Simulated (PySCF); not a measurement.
C$_{4}$H$_{7}$ClOSi (SMILES C[SiH2]/C=C(/Cl)C=O)

```xyz
14

C    -1.7555   -0.1338    1.0147
Si   -0.7725    1.0208   -0.1282
C     0.3171    0.0167   -1.3200
C     1.4377   -0.5831   -0.9231
Cl    2.4735   -1.4969   -1.9827
C     1.8770   -0.4980    0.4628
O     1.2359    0.0788    1.3079
H    -1.1220   -0.6104    1.7539
H    -2.5154    0.4321    1.5437
H    -2.2595   -0.9113    0.4469
H    -1.7414    1.6397   -1.0582
H    -0.0301    2.0984    0.5177
H     0.0211   -0.0615   -2.3548
H     2.8335   -0.9919    0.6974
```

Geometry: GFN2-xTB.

The calculation used PySCF 2.14.0, CAM-B3LYP/def2-SVPD, SCF density, gas phase.

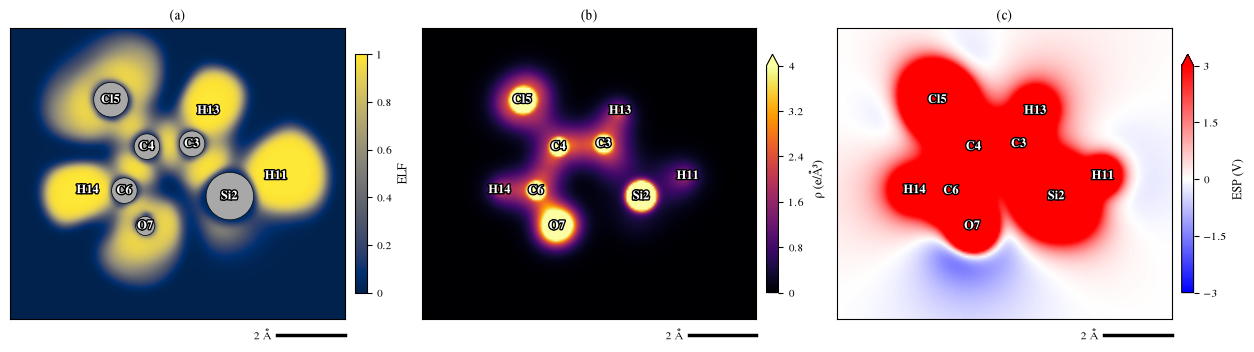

Figure 1. (a) electron localisation function; (b) total electron density; (c) electrostatic potential on the plane of atoms Si2, C3 and H13. Grey discs cover the atomic cores in the ELF map.

Interpret the plot.

Answer.
- Atoms in the plane: Si, C, Cl, O and H.
- C–O (1.21 Å): ρ at the midpoint is about 3.3 e/Å³; the ELF peaks at about 0.85 between the atoms; a multiple bond.
- C–C (1.33 Å): the density is about 2.3 e/Å³ at the midpoint; the ELF peaks at about 0.95 between the atoms; a short, multiple covalent bond.
- C–Cl (1.74 Å): ρ at the midpoint is about 1.4 e/Å³; the ELF peaks at about 0.90 between the atoms (a shared electron pair).
- C–Si (1.90 Å): ρ is about 0.91 e/Å³ halfway; the ELF peaks at about 1 between the atoms: a covalent bond.
- C–H (1.08 Å): ρ at the midpoint is about 2 e/Å³; the ELF climbs to about 1 towards the hydrogen, as it does in any bond to H (an ordinary covalent bond to hydrogen).
- The ELF also peaks beside O7 and Cl5, away from the bonds: lone-pair regions.
- In this plane, outside the dense part of the molecule, the potential is most negative (−1.5 V) near O7.

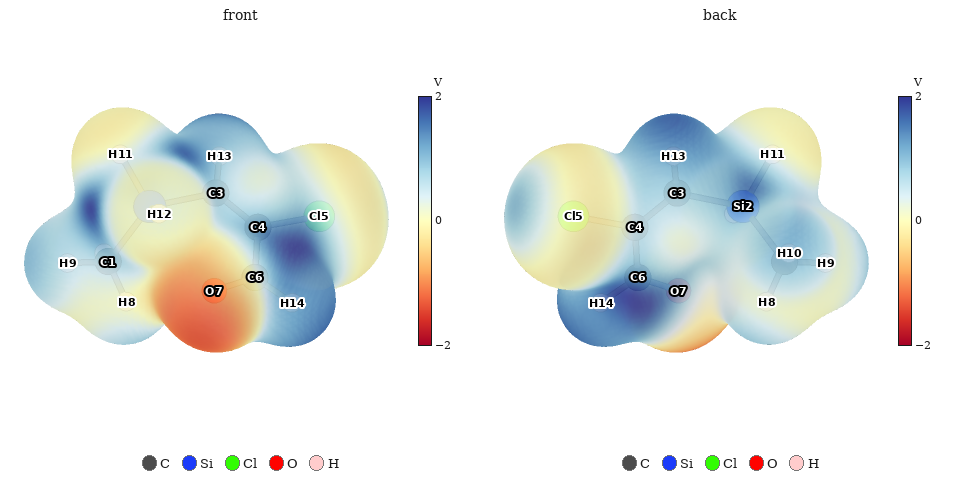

Figure 2. The electrostatic potential painted on the density surface at 0.004 e/bohr³, seen from the front and from behind; the colour scale runs from red (negative) to blue (positive).

Describe the electrostatic potential map.

Answer. The most negative region (about −1.4 V) lies over O7, the most positive (about +1.9 V) over Si2 and C6. Cl5 shows a σ-hole: about +1.0 V at the tip opposite its bond, against about −0.1 V on its flanks. O7 is a likely acceptor of a hydrogen bond.

How polar is the molecule by this calculation?

Answer. Its dipole moment is 0.88 D.

The TDDFT CAM-B3LYP/def2-SVPD run behind this (14 atoms in its input) took 84 s on one thread of Arm Neoverse N1, with a peak memory of 0.95 GiB. The host was shared with other jobs.
